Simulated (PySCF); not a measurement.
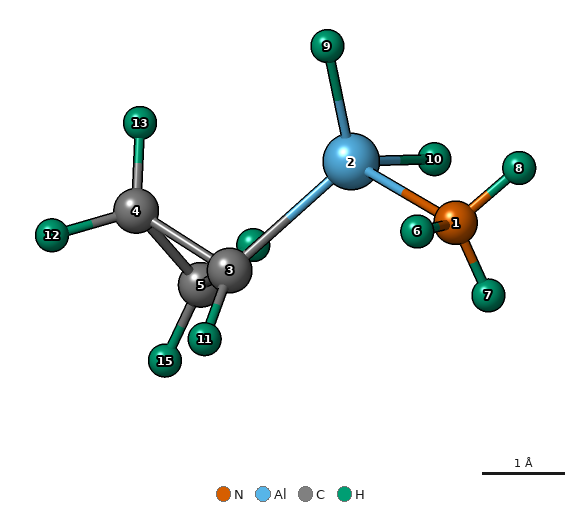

C$_{3}$H$_{10}$AlN, before the relaxation. Style: ball-and-stick. Shown at a tilt.

The start comes from GFN2-xTB. Its atoms were then displaced at random by about 0.01 Å.

All numbers below come from PySCF, PBE0-D3(BJ)/def2-SVP geometry optimisation, gas phase.

```xyz
15

N     2.5262    0.0331    0.2329
Al    0.5747    0.6887    0.5516
C    -0.5723   -0.6746   -0.3516
C    -1.8939   -0.5674    0.2914
C    -1.6947    0.0550   -1.0374
H     2.6634   -0.8700    0.5969
H     2.7459    0.0544   -0.7618
H     3.1488    0.7092    0.6964
H     0.6162    0.7137    2.1390
H     0.6889    2.0889   -0.1365
H    -0.3811   -1.6611   -0.7675
H    -2.5499   -1.4474    0.3510
H    -2.0680    0.0978    1.1428
H    -1.6569    1.1487   -1.0555
H    -2.1626   -0.3864   -1.8990
```

### Where does the relaxation end?

The energy falls by 8.73 kcal/mol in 15 geometry steps. The largest move after the best rigid fit is that of H10, 1.25 Å. By element the largest moves are H 1.25 Å, Al 0.69 Å, C 0.62 Å, N 0.54 Å. Among the contacts that change: Al2–H10 1.564 → 1.611 Å, C3–C4 1.474 → 1.513 Å, N1–H6 0.983 → 1.021 Å, Al2–C3 1.997 → 1.969 Å. Bond angles that change, for instance: Al2–C3–H11 133.7° → 118.5°, Al2–C3–C4 105.5° → 120.6°, Al2–C3–C5 107.7° → 118.9°. Among other motions, torsion angles change about Al2–C3 by about 70°.

Final geometry:

```xyz
15

N     2.2070    0.2746   -0.1346
Al    0.6266    0.4394    1.1969
C    -0.6765   -0.6838    0.2392
C    -2.0951   -0.2041    0.0241
C    -1.1568   -0.2431   -1.1343
H     2.5669   -0.6801   -0.1706
H     1.8700    0.5057   -1.0709
H     2.9915    0.8928    0.0757
H     1.3322   -0.1105    2.5328
H     0.3417    2.0197    1.0669
H    -0.6042   -1.7754    0.3416
H    -2.9057   -0.9391    0.0493
H    -2.3814    0.7761    0.4210
H    -0.8071    0.7149   -1.5407
H    -1.3246   -1.0044   -1.9036
```

The end point in the same view:

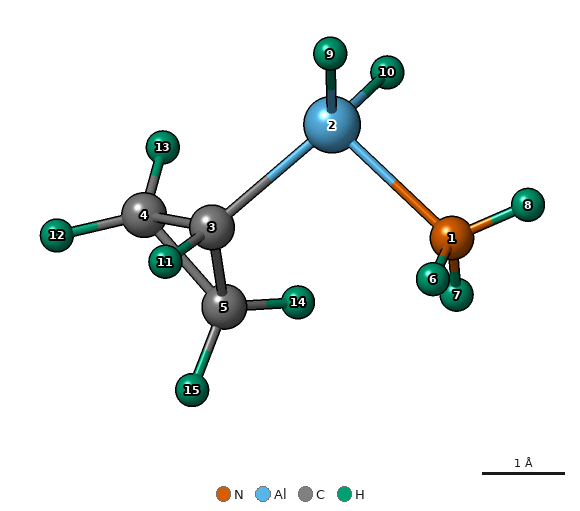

The PBE0-D3(BJ)/def2-SVP geometry optimisation behind this (15 atoms in its input) took 84 s of wall time on one thread of Arm Neoverse V1, with a peak memory of 0.53 GiB. The host was shared, so the time is rough.
